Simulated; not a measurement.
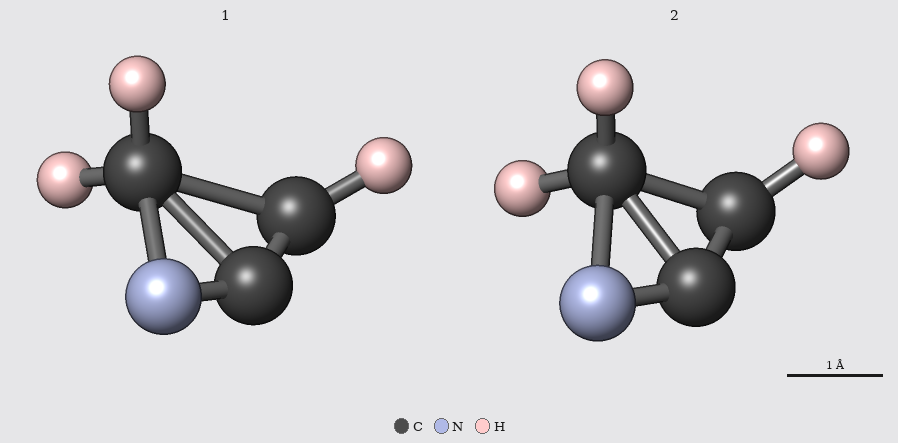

Two geometries of C$_{3}$H$_{3}$N (coarse preliminary run), drawn at one scale. One is the start of a relaxation, the other its converged end. The picture is a ball-and-stick view, seen at a tilt.

Level of theory: RKS PBE-D4/def2-SVP. Set-up: force threshold 0.03 eV/Å; at most 200 steps.

Which geometry has the lower energy?

Structure 2 is the relaxed one. The start comes from a force field. The largest moves after the best rigid fit, 0.20 Å, are those of H atoms. Largest moves by element: H 0.20 Å, N 0.19 Å, C 0.18 Å. Some distances before and after: C–C 1.778 → 1.558 Å, C–C 1.188 → 1.365 Å, C–N 1.619 → 1.763 Å, C–C 1.688 → 1.597 Å. Bond angles that change, for instance: N–C–H 114.6° → 99.5°, C–C–N 81.5° → 94.3°, C–C–H 136.9° → 125.1°. The energy falls by 43.1 kcal/mol in 11 accepted moves (12 points after the start). The largest force component goes from 13 to 0.028 eV/Å. The line search rejected the trial step at point 9 of the run, counted from 0.

Time and hardware: the run behind this (7 atoms in its input) needed 11 s (wall time) on 2 threads of Arm Neoverse V2. Command: `dft run in.yaml --threads 2 --pin off --events-out ev --progress --plain --max-ram 4352MiB`. The host was shared, so the time is rough. The program was a development build.
